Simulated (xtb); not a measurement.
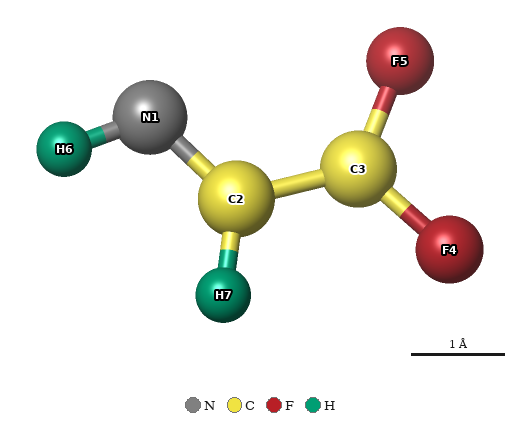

*The structure as given in the input (ball-and-stick view, seen at a tilt; atoms are numbered from 1 in the order of the input).*

Bond lengths as drawn: C–C 1.38 Å, C–F 1.31 to 1.32 Å, C–H 1.10 Å, C–N 1.29 Å and H–N 1.01 Å.

C₂H₂F₂N: geometry relaxation (part 1 of 3)

- system: C₂H₂F₂N, multiplicity 2, SMILES N=C[C](F)F
- method: GFN1-xTB (xtb 6.7.1)

The geometry comes from this level: GFN2-xTB.

**Input file (mol.xyz)**
```
7

N     -0.416160     0.813060     1.114340
C     -0.426630     0.089510     0.042580
C      0.749900    -0.426170    -0.474670
F      0.785550    -1.171130    -1.567520
F      1.955290    -0.261720     0.020200
H     -1.332810     1.136330     1.405580
H     -1.315150    -0.179870    -0.540520
```

Launched with:
```bash
xtb mol.xyz --ohess vtight -u 1 --gfn 1 > run.log 2> xtb.err
```

**Output**
```
* xtb version 6.7.1
   ID    Z sym.   atoms
    1    7 N      1
    2    6 C      2, 3
    3    9 F      4, 5
    4    1 H      6, 7

           -------------------------------------------------
          |                Calculation Setup                |
           -------------------------------------------------

          program call               : xtb mol.xyz --ohess vtight -u 1 --gfn 1
          coordinate file            : mol.xyz
          omp threads                :                     1

           -------------------------------------------------
          |                 G F N 1 - x T B                 |
           -------------------------------------------------

      * Hamiltonian:
        H0-scaling (s, p, d)           1.850000    2.250000    2.000000
        zeta-weighting                 0.000000
      * Dispersion:
        s8                             2.400000
        a1                             0.630000
        a2                             5.000000
        s9                             0.000000
      * Repulsion:
        kExp                           1.500000
        rExp                           1.000000
      * Coulomb:
        alpha                          2.000000
        third order                    atomic
        anisotropic                    false
      * Halogen bond correction:
        rad-scale                      1.300000
        damping                        0.440000

          ...................................................
          :                      SETUP                      :
          :.................................................:
          :  # basis functions                  24          :
          :  # atomic orbitals                  24          :
          :  # shells                           14          :
          :  # electrons                        29          :
          :  # halogen bonds                     0          :
          :  max. iterations                   250          :
          :  Hamiltonian                  GFN1-xTB          :
          :  restarted?                      false          :
          :  GBSA solvation                  false          :
          :  PC potential                    false          :
          :  electronic temp.          300.0000000     K    :
          :  accuracy                    1.0000000          :
          :  -> integral cutoff          0.2500000E+02      :
          :  -> integral neglect         0.1000000E-07      :
          :  -> SCF convergence          0.1000000E-05 Eh   :
          :  -> wf. convergence          0.2000000E-04 e    :
          :  Broyden damping             0.4000000          :
          :  net charge                          0          :
          :  unpaired electrons                  1          :
          ...................................................

 iter      E             dE          RMSdq      gap      omega  full diag
   1    -18.7464233 -0.187464E+02  0.783E+00    4.07       0.0  T
   2    -18.8022175 -0.557942E-01  0.473E+00    4.09       1.0  T
   3    -18.7974509  0.476661E-02  0.246E+00    4.01       1.0  T
   4    -18.8176114 -0.201605E-01  0.134E-01    4.01       1.0  T
   5    -18.8176878 -0.764500E-04  0.448E-02    4.01       1.0  T
   6    -18.8176966 -0.883198E-05  0.442E-03    4.01       8.5  T
   7    -18.8176967 -0.617633E-07  0.641E-04    4.01      58.9  T
   8    -18.8176967  0.666116E-09  0.378E-04    4.01     100.0  T
   9    -18.8176967 -0.967255E-09  0.517E-05    4.01     730.7  T
  10    -18.8176967 -0.882139E-11  0.253E-06    4.01   14912.3  T

   *** convergence criteria satisfied after 10 iterations ***

         #    Occupation            Energy/Eh            Energy/eV
      -------------------------------------------------------------
         1        2.0000           -0.9122734             -24.8242
       ...           ...                  ...                  ...
         9        2.0000           -0.5896623             -16.0455
        10        2.0000           -0.5841014             -15.8942
        11        2.0000           -0.5762167             -15.6797
        12        2.0000           -0.5474400             -14.8966
        13        2.0000           -0.5096855             -13.8692
        14        2.0000           -0.4466966             -12.1552
        15        1.0000           -0.3875900             -10.5469 (HOMO)
        16                         -0.2402918              -6.5387 (LUMO)
        17                         -0.1293575              -3.5200
        18                         -0.0933397              -2.5399
        19                         -0.0302057              -0.8219
        20                          0.0283361               0.7711
       ...                                ...                  ...
        24                          0.5643992              15.3581
      -------------------------------------------------------------
                  HL-Gap            0.1472982 Eh            4.0082 eV
             Fermi-level           -0.3655421 Eh           -9.9469 eV

 SCC (total)                   0 d,  0 h,  0 min,  0.011 sec
 SCC setup                      ...        0 min,  0.000 sec (  1.313%)
 Dispersion                     ...        0 min,  0.000 sec (  0.514%)
 classical contributions        ...        0 min,  0.000 sec (  0.223%)
 integral evaluation            ...        0 min,  0.003 sec ( 23.256%)
 iterations                     ...        0 min,  0.003 sec ( 30.550%)
 molecular gradient             ...        0 min,  0.004 sec ( 41.409%)
 printout                       ...        0 min,  0.000 sec (  2.457%)

         :::::::::::::::::::::::::::::::::::::::::::::::::::::
         ::                     SUMMARY                     ::
         :::::::::::::::::::::::::::::::::::::::::::::::::::::
         :: total energy             -18.697384779625 Eh    ::
         :: gradient norm              0.024460303146 Eh/a0 ::
         :: HOMO-LUMO gap              4.008189157905 eV    ::
         ::.................................................::
         :: SCC energy               -18.817696709298 Eh    ::
         :: -> electrostatic           0.046921878894 Eh    ::
         :: repulsion energy           0.121875164102 Eh    ::
         :: dispersion energy         -0.001563234429 Eh    ::
         :: halogen bond corr.         0.000000000000 Eh    ::
         :: add. restraining           0.000000000000 Eh    ::
         :: total charge               0.000000000000 e     ::
         :::::::::::::::::::::::::::::::::::::::::::::::::::::

      -----------------------------------------------------------
     |                   =====================                   |
     |                        A N C O P T                        |
     |                   =====================                   |
     |               Approximate Normal Coordinate               |
     |                Rational Function Optimizer                |
      -----------------------------------------------------------
      -----------------------------------------------------------
     |                   =====================                   |
     |                        A N C O P T                        |
     |                   =====================                   |
     |               Approximate Normal Coordinate               |
     |                Rational Function Optimizer                |
      -----------------------------------------------------------

          ...................................................
          :                      SETUP                      :
          :.................................................:
          :   optimization level         verytight          :
          :   max. optcycles                   200          :
          :   ANC micro-cycles                  20          :
          :   degrees of freedom                15          :
          :.................................................:
          :   RF solver                   davidson          :
          :   write xtbopt.log                true          :
          :   linear?                        false          :
          :   energy convergence         0.1000000E-06 Eh   :
          :   grad. convergence          0.2000000E-03 Eh/α :
          :   maxmium RF displ.          1.0000000          :
          :   Hlow (freq-cutoff)         0.1000000E-01      :
          :   Hmax (freq-cutoff)         5.0000000          :
          :   S6 in model hess.         20.0000000          :
          ...................................................

generating ANC from exact Hessian ...
Using Lindh-Hessian (1995)
 Shifting diagonal of input Hessian by    0.0000000000000000
 Lowest  eigenvalues of input Hessian
    0.000000    0.000000    0.000000    0.000000    0.000000    0.000000
    0.020211    0.030654    0.053374    0.075937    0.109813    0.152435
    0.157710    0.240665    0.395552    0.552303    0.955177    1.270760
 Highest eigenvalues
    0.552303    0.955177    1.270760    1.709492    2.025776    2.161711

........................................................................
.............................. CYCLE    1 ..............................
........................................................................

 iter      E             dE          RMSdq      gap      omega  full diag
   1    -18.8176967 -0.188177E+02  0.230E-07    4.01       0.0  T
   2    -18.8176967 -0.355271E-14  0.107E-07    4.01  100000.0  T
   3    -18.8176967 -0.177636E-13  0.195E-08    4.01  100000.0  T
     SCC iter.                  ...        0 min,  0.001 sec
     gradient                   ...        0 min,  0.004 sec
 * total energy  :   -18.6973848 Eh     change       -0.4618528E-13 Eh
   gradient norm :     0.0244603 Eh/α   predicted     0.0000000E+00 (-100.00%)
   displ. norm   :     0.0330425 α      lambda       -0.5181309E-03
   maximum displ.:     0.0165734 α      in ANC's #6, #11, #5, ...

........................................................................
.............................. CYCLE    2 ..............................
........................................................................

 iter      E             dE          RMSdq      gap      omega  full diag
   1    -18.8173983 -0.188174E+02  0.601E-02    4.00       0.0  T
   2    -18.8174195 -0.211510E-04  0.416E-02    4.01       1.0  T
   3    -18.8174256 -0.614258E-05  0.162E-02    4.01       2.3  T
   4    -18.8174255  0.876954E-07  0.913E-03    4.01       4.1  T
   5    -18.8174257 -0.142087E-06  0.118E-03    4.01      32.0  T
   6    -18.8174257 -0.422106E-08  0.206E-04    4.01     183.7  T
   7    -18.8174257 -0.593872E-10  0.202E-05    4.01    1872.5  T
   8    -18.8174257 -0.877520E-12  0.341E-06    4.01   11073.2  T
     SCC iter.                  ...        0 min,  0.002 sec
     gradient                   ...        0 min,  0.005 sec
 * total energy  :   -18.6977813 Eh     change       -0.3965370E-03 Eh
   gradient norm :     0.0126435 Eh/α   predicted    -0.2593473E-03 ( -34.60%)
   displ. norm   :     0.0515669 α      lambda       -0.3567034E-03
   maximum displ.:     0.0350725 α      in ANC's #5, #6, #3, ...

........................................................................
.............................. CYCLE    3 ..............................
........................................................................

 iter      E             dE          RMSdq      gap      omega  full diag
   1    -18.8173534 -0.188174E+02  0.690E-02    4.01       0.0  T
   2    -18.8173793 -0.258183E-04  0.462E-02    4.02       1.0  T
   3    -18.8173865 -0.723991E-05  0.178E-02    4.02       2.1  T
   4    -18.8173864  0.931298E-07  0.106E-02    4.02       3.6  T
   5    -18.8173866 -0.201290E-06  0.132E-03    4.02      28.7  T
   6    -18.8173866 -0.521226E-08  0.223E-04    4.02     169.9  T
   7    -18.8173866 -0.751328E-10  0.206E-05    4.02    1831.3  T
   8    -18.8173866 -0.984102E-12  0.370E-06    4.02   10225.8  T
     SCC iter.                  ...        0 min,  0.002 sec
     gradient                   ...        0 min,  0.005 sec
 * total energy  :   -18.6979680 Eh     change       -0.1866664E-03 Eh
   gradient norm :     0.0022732 Eh/α   predicted    -0.1788250E-03 (  -4.20%)
   displ. norm   :     0.0097987 α      lambda       -0.1142757E-04
   maximum displ.:     0.0094697 α      in ANC's #5, #8, #6, ...

........................................................................
.............................. CYCLE    4 ..............................
........................................................................

 iter      E             dE          RMSdq      gap      omega  full diag
   1    -18.8173655 -0.188174E+02  0.289E-03    4.02       0.0  T
   2    -18.8173655 -0.187837E-07  0.114E-03    4.02      33.0  T
   3    -18.8173655 -0.292283E-08  0.789E-04    4.02      47.9  T
   4    -18.8173656 -0.109505E-08  0.226E-04    4.02     167.4  T
   5    -18.8173656 -0.768701E-10  0.548E-05    4.02     689.3  T
   6    -18.8173656 -0.959943E-11  0.242E-06    4.02   15647.9  T
     SCC iter.                  ...        0 min,  0.002 sec
     gradient                   ...        0 min,  0.004 sec
 * total energy  :   -18.6979763 Eh     change       -0.8278906E-05 Eh
   gradient norm :     0.0010904 Eh/α   predicted    -0.5715113E-05 ( -30.97%)
   displ. norm   :     0.0126454 α      lambda       -0.4992278E-05
   maximum displ.:     0.0121946 α      in ANC's #5, #8, #11, ...

........................................................................
.............................. CYCLE    5 ..............................
........................................................................

 iter      E             dE          RMSdq      gap      omega  full diag
   1    -18.8173829 -0.188174E+02  0.398E-03    4.01       0.0  T
   2    -18.8173830 -0.138656E-06  0.344E-03    4.01      11.0  T
   3    -18.8173831 -0.633872E-07  0.140E-03    4.01      27.0  T
   4    -18.8173831 -0.122689E-08  0.211E-04    4.01     179.4  T
   5    -18.8173831 -0.257749E-10  0.679E-05    4.01     557.0  T
   6    -18.8173831 -0.153797E-10  0.999E-06    4.01    3783.6  T
     SCC iter.                  ...        0 min,  0.002 sec
     gradient                   ...        0 min,  0.004 sec
 * total energy  :   -18.6979784 Eh     change       -0.2132699E-05 Eh
   gradient norm :     0.0007130 Eh/α   predicted    -0.2494262E-05 (  16.95%)
   displ. norm   :     0.0035227 α      lambda       -0.7564882E-06
   maximum displ.:     0.0033337 α      in ANC's #5, #11, #3, ...

........................................................................
.............................. CYCLE    6 ..............................
........................................................................

 iter      E             dE          RMSdq      gap      omega  full diag
   1    -18.8173886 -0.188174E+02  0.111E-03    4.02       0.0  T
   2    -18.8173886 -0.923478E-08  0.901E-04    4.02      42.0  T
   3    -18.8173886 -0.399137E-08  0.378E-04    4.02     100.0  T
   4    -18.8173886 -0.620801E-10  0.762E-05    4.02     496.0  T
   5    -18.8173886 -0.359890E-11  0.161E-05    4.02    2351.8  T
     SCC iter.                  ...        0 min,  0.001 sec
     gradient                   ...        0 min,  0.005 sec
 * total energy  :   -18.6979790 Eh     change       -0.5973753E-06 Eh
   gradient norm :     0.0001131 Eh/α   predicted    -0.3770350E-06 ( -36.88%)
   displ. norm   :     0.0008670 α      lambda       -0.2655330E-07
   maximum displ.:     0.0008264 α      in ANC's #3, #6, #8, ...

........................................................................
.............................. CYCLE    7 ..............................
........................................................................

 iter      E             dE          RMSdq      gap      omega  full diag
   1    -18.8173854 -0.188174E+02  0.270E-04    4.02       0.0  T
   2    -18.8173854 -0.866883E-09  0.109E-04    4.02     346.0  T
   3    -18.8173854 -0.723546E-10  0.401E-05    4.02     942.3  T
     SCC iter.                  ...        0 min,  0.001 sec
     gradient                   ...        0 min,  0.004 sec
 * total energy  :   -18.6979790 Eh     change       -0.2928176E-07 Eh
   gradient norm :     0.0000492 Eh/α   predicted    -0.1325734E-07 ( -54.72%)
   displ. norm   :     0.0011123 α      lambda       -0.2018574E-07
   maximum displ.:     0.0010609 α      in ANC's #3, #5, #8, ...

   *** GEOMETRY OPTIMIZATION CONVERGED AFTER 7 ITERATIONS ***

------------------------------------------------------------------------
 total energy gain   :        -0.0005942 Eh       -0.3729 kcal/mol
 total RMSD          :         0.0361538 a0        0.0191 Å
 total power (kW/mol):        -0.2228830 (step)  -24.4199 (real)
------------------------------------------------------------------------
```

Run time: the xtb run behind this (7 atoms in its input) took 0.52 s of wall time on one thread of Intel Xeon Platinum 8175M (Skylake/Cascade Lake). The host was shared with other jobs.
